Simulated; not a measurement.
# Collinear magnetic orders of 1 ML Ni on Cu(001), 1 substrate layers, part 2 of 2

Does 1 ML Ni on Cu(001), 1 substrate layers prefer parallel or opposed moments?

Plane-wave spin-polarised DFT; first run at PBE; each input names its own settings.

So far. Step 4 (Order 1, typed as ferro +): The run ends ferromagnetic, with moments up to 0.554 μB.

### Step 5. Order 2, typed as antiferro q=(1/2,1/2,0) +−

Level of this step: PBE; plane-wave spin-polarised DFT, collinear, PAW, self-consistent single point; PAW set soft_1.

Wavevectors q are in fractions of the reciprocal vectors of the first cell as typed.

Now an order with opposed moments, at the same cutoff and smearing.

The cell is doubled to 4 atoms to hold this order.

The input, input.yaml:

```yaml
crystal:
  lattice:
    - [5.112382, 0.0, 0.0]
    - [2.556191, 2.556191, 0.0]
    - [0.0, 0.0, 15.753211]
  atoms:
    - { symbol: Cu, position: [0.0, 0.0, 0.44682695] }
    - { symbol: Cu, position: [0.5, 0.0, 0.44682695] }
    - { symbol: Ni, position: [0.0, 0.5, 0.55317305], spin: 1.0 }
    - { symbol: Ni, position: [0.5, 0.5, 0.55317305], spin: -1.0 }
magnetization:
  spin_polarized: true
kpoints:
  mp_grid: { grid: [9, 18, 1] }
hamiltonian:
  xc: pbe
  pseudopotentials: { kind: paw, paw: { folder: soft_1 } }
scf:
  occupations: { method: fermi_dirac, width: 0.1 }
checkpoint:
  write: ground.run
  compress: false
  write_wavefunctions: false
  write_every: 100000
output:
  write_density: true
  write_potential: true
  elf: true
  volumetric_format: npy
```

Command:

```sh
$ dft run input.yaml --threads 4 --pin off --max-ram 8192MiB --backend cpu --events-out ev --progress --plain --runs-dir out
```

Numbers of over 12 decimals in the logs are rounded to 6 here.

Log:

```text
[...]
Crystal: 4 atoms, lattice volume = 205.867 Å³
Basis set: ecut = 420 eV, 3989 PW (Γ)
Bands: 46, of which v1, the nominal top of the filled ones, is band 37 counted from 1 (36 counted from 0)
Symmetry: 8 space group operations
[...]
k-points: 30 of 162
[...]
Starting moments: Σ|m| = 2 μB on 2 of 4 sites
Starting magnetic order: antiferromagnet; a translation exchanges its spin sublattices: spin-degenerate at every k-point
[...]
SCF iter   1: F=—  HF=-24925.822678 eV  |F-HF|=—  |Δ(HF+E_count)|=         —  Δρ=9.02e-2 (↑9.02e-2 ↓9.02e-2)  dr2=5.78e1  dr2_m=2.57e0  M=0.000 μB ∫|m|=0.442 μB  β_m=0.30  ethr=3.10e-3  ⟨swp⟩=9.6  Hψ=6611  notcnv=0  defer=14
[...]
SCF iter  15: F=-24926.652320 eV  HF=-24926.652320 eV  |F-HF|=1.23e-9  |Δ(HF+E_count)|=   3.45e-8  Δρ=4.99e-7 (↑4.99e-7 ↓4.99e-7)  dr2=1.70e-9  dr2_m=7.81e-12  M=0.000 μB ∫|m|=0.000 μB  ethr=3.52e-12  ⟨swp⟩=11.4  Hψ=5168  notcnv=0
SCF 1 converged in 15 iterations: F = -24926.652320 eV  dr2 = 1.70e-9
[...]
the translation (0.5, 0, 0) carries every atom to within crystal.symmetry.tolerance of an atom of its element with the starting moment reversed, but both spin channels are solved: the run starts from a saved state that isn't shown to keep it, or this solve from the single point that its walk made first
[...]
SCF iter   6: F=-24926.675613 eV  HF=-24926.675613 eV  |F-HF|=1.11e-9  |Δ(HF+E_count)|=  1.96e-10  Δρ=6.68e-7 (↑4.38e-7 ↓6.68e-7)  dr2=1.80e-9  dr2_m=1.82e-10  M=1.101 μB ∫|m|=1.250 μB  ethr=2.46e-12  ⟨swp⟩=1.0  Hψ=10593  notcnv=0
SCF 2 converged in 6 iterations: F = -24926.675613 eV  dr2 = 1.80e-9
[...]
SCF iter   2: F=-24926.675613 eV  HF=-24926.675613 eV  |F-HF|=3.59e-9  |Δ(HF+E_count)|=  9.46e-11  Δρ=9.35e-7 (↑5.96e-7 ↓9.35e-7)  dr2=4.77e-9  dr2_m=1.54e-10  M=1.101 μB ∫|m|=1.250 μB  ethr=2.37e-12  ⟨swp⟩=5.8  Hψ=6864  notcnv=0
SCF 3 converged in 2 iterations: F = -24926.675613 eV  dr2 = 4.77e-9
WARN: the starting moments were not kept: 1 of 2 ended reversed and 1 kept their direction, counting a site from 0.1 of the cell's largest site moment. The largest reversed, site 3 (counted from 0, in the order of the report's site_moments_mub), started with -1.0 μB and closes at +5.5e-1 μB in its sphere. The starting moments cancel, and the net magnetisation is 1.2e0 μB in size, over 0.1 of its absolute magnetisatio [...]
WARN: The output density's exchange-correlation potential varies sharply where the density is thin. Do not read a vacuum level from v_tot or v_xc, or from such a field of the output density. On a cell that repeats whose density bears no net charge and no dipole along the vacuum's axis use v_es (v_loc + v_h of the components); under efield.dipole_correction with no amplitude use v_es + v_field, which holds any externa [...]
SCF converged after 2 iterations
Magnetization: 1.1012 μB (37.5506 up, 36.4494 down)
Absolute magnetization: 1.2510 μB (∫|ρ↑−ρ↓|, with the PAW one-centre terms)
[...]
Per-site moments (μB) at R_I (Å): [(0.023854, 1.016598), (0.023854, 1.016598), (0.554084, 1.016598), (0.554084, 1.016598)]
Free energy (F): -24926.675613 eV
[...]
Internal energy: -24926.470784 eV  (E = F + TS)
E sigma→0 (E₀):  -24926.573198 eV
Entropy (-TS):   -0.204829 eV (-51.207 meV/atom)
Fermi energy:    0.073827 eV
[...]
--- Band table (eV; the first three rows and the last of 60) ---
  k-point 0 ↑: bands = [... 33 lower, -0.5255, -0.5255, -0.4683, -0.4107, 0.0758, 1.6452, 4.2037, 4.2037, ... 5 higher]
  k-point 1 ↑: bands = [... 33 lower, -0.5871, -0.5204, -0.4831, -0.4262, 0.0037, 1.7762, 3.9838, 4.0017, ... 5 higher]
  k-point 2 ↑: bands = [... 33 lower, -0.6198, -0.5373, -0.5163, -0.4616, -0.1903, 2.1267, 3.4852, 3.5357, ... 5 higher]
  k-point 29 ↓: bands = [... 33 lower, -0.4772, -0.3602, -0.3602, -0.1787, -0.1787, 1.8197, 1.8197, 5.2714, ... 5 higher]
```

Run time: 87 s. Hardware: 4 threads of Arm Neoverse V2, shared host; peak memory 1.4 GiB.

Site moment by atom:

```
atom  site moment (μB)
 Cu1             0.024
 Cu2             0.024
 Ni3             0.554
 Ni4             0.554
```

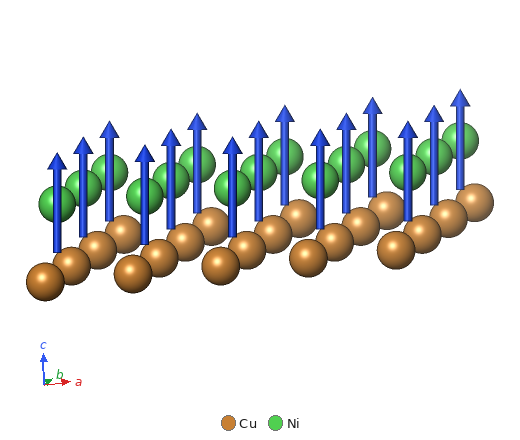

Site moment as arrows, the longest 0.554 μB. Up and down stand for the sign. Arrows give size and sign along the axis of quantisation, drawn up and down the page. 2×3×1 cells are drawn. Some periodic images of atoms are drawn too.

The run ends ferromagnetic, with moments up to 0.554 μB; some typed moments turned over.

### Step 6. Run 3 (antiferro q=(0,1/2,0) +−)

A self-consistent run from these starting moments shows which magnetic state they lead to.

The cell is doubled to 4 atoms to hold this order.

This run holds the same structure in another cell (a 5.112 → 2.556 Å, b 3.615 → 5.112 Å, γ 45.0 → 90.0°).

input.yaml, the sections that differ from step 5:

```yaml
crystal:
  lattice:
    - [2.556191, 0.0, 0.0]
    - [0.0, 5.112382, 0.0]
    - [0.0, 0.0, 15.753211]
  atoms:
    - { symbol: Cu, position: [0.0, 0.0, 0.44682695] }
    - { symbol: Cu, position: [0.0, 0.5, 0.44682695] }
    - { symbol: Ni, position: [0.5, 0.25, 0.55317305], spin: 1.0 }
    - { symbol: Ni, position: [0.5, 0.75, 0.55317305], spin: -1.0 }
kpoints:
  mp_grid: { grid: [18, 9, 1] }
# magnetization, hamiltonian, scf, checkpoint: as in step 5
# output: removed
```

Log:

```text
[...]
Crystal: 4 atoms, lattice volume = 205.867 Å³
Basis set: ecut = 420 eV, 4041 PW (Γ)
Bands: 46, of which v1, the nominal top of the filled ones, is band 37 counted from 1 (36 counted from 0)
Symmetry: 4 space group operations
[...]
k-points: 50 of 162
[...]
Starting moments: Σ|m| = 2 μB on 2 of 4 sites
[...]
k-point 0 ↑: bands = [... 33 lower, -0.2898, 0.0007, 0.0007, 0.1012, 0.2346, 0.6150, 1.2865, 1.6496, ... 5 higher]
  k-point 1 ↑: bands = [... 33 lower, -0.2784, -0.0743, 0.0060, 0.1004, 0.2017, 0.2155, 1.7104, 1.7939, ... 5 higher]
  k-point 2 ↑: bands = [... 33 lower, -0.2440, -0.2163, -0.1911, 0.0190, 0.0976, 0.1626, 1.6158, 2.1637, ... 5 higher]
  k-point 49 ↓: bands = [... 33 lower, -0.9445, -0.6343, -0.5427, 1.8907, 2.0381, 2.3857, 2.4970, 5.2649, ... 5 higher]
[key lines of the parts left out:]
SCF converged after 2 iterations
Magnetization: -1.1012 μB (36.4494 up, 37.5506 down)
Free energy (F): -24926.675608 eV
Fermi energy:    0.073791 eV
```

Elapsed: 3.7 min, on 4 threads; peak memory 2.1 GiB; 15 min of CPU time.

Site moment by atom:

```
atom  site moment (μB)
 Cu1            -0.024
 Cu2            -0.024
 Ni3            -0.554
 Ni4            -0.554
```

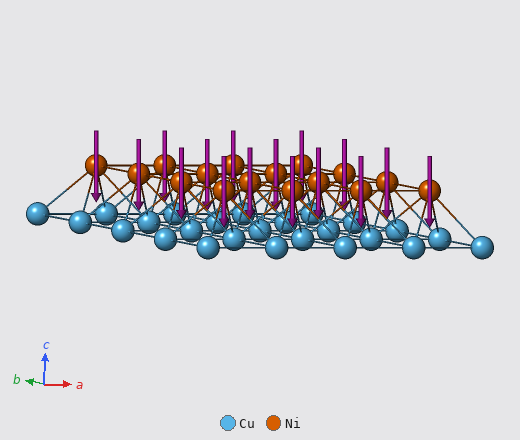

Site moment as arrows, the longest 0.554 μB. Up and down stand for the sign. Arrows give size and sign along the axis of quantisation, drawn up and down the page. 4×2×1 cells are drawn. Some periodic images of atoms are drawn too.

The run ends ferromagnetic, with moments up to 0.554 μB; some typed moments turned over.

### Step 7. The states side by side

Lowest of the starts tried; no proof of the ground state; «order kept» is no where a typed moment turned over or fell under 0.15 μB. Ranking, by row:

```
               typed order    final state  order kept  energy over the lowest (meV an atom)  energy (meV a magnetic atom)  largest moment (μB)  net moment (μB a cell)  atoms
antiferro q=(1/2,1/2,0) +-  ferromagnetic          no                                     0                             0                0.554                   1.101      4
  antiferro q=(0,1/2,0) +-  ferromagnetic          no                                 0.001                         0.002                0.554                  -1.101      4
                   ferro +  ferromagnetic         yes                                 0.001                         0.002                0.554                   0.551      2
```

### Step 8. What came out

- lowest state found: ferromagnetic (typed antiferro q=(1/2,1/2,0) +−)
- largest site moment in that state: 0.554 μB
- net moment a cell in that state: 1.1 μB

In words: Of the runs that finished, the ferromagnetic state from the start «antiferro q=(1/2,1/2,0) +−» lies lowest, with moments up to 0.554 μB. 2 of 3 starts lost or turned typed moments, so their energies belong to the state reached, not the one typed.

**Limits.** Only free energies at a smearing of 0.1 eV are compared; with states at the Fermi level the differences shift at zero width. Only 1 distinct end states were reached, which is no proof of the ground state: further patterns and wavevectors are not in the ranking.

[Logs and program files are shortened in this print: banners, set-up blocks, solver, clock and traceback lines can be left out without a mark of their own.]

[Logs are printed without paths, hosts, clocks, repeated set-up lines and the standing remarks that a program may print on its own settings, such as how far it seeks lower states.]

[Hosts, paths, dates, database ids (printed as entryN), source tags and the programs' standing remarks are cut or masked in the printed files.]

[Where a cell is said to come from a database of computed structures, the database is the Materials Project.]
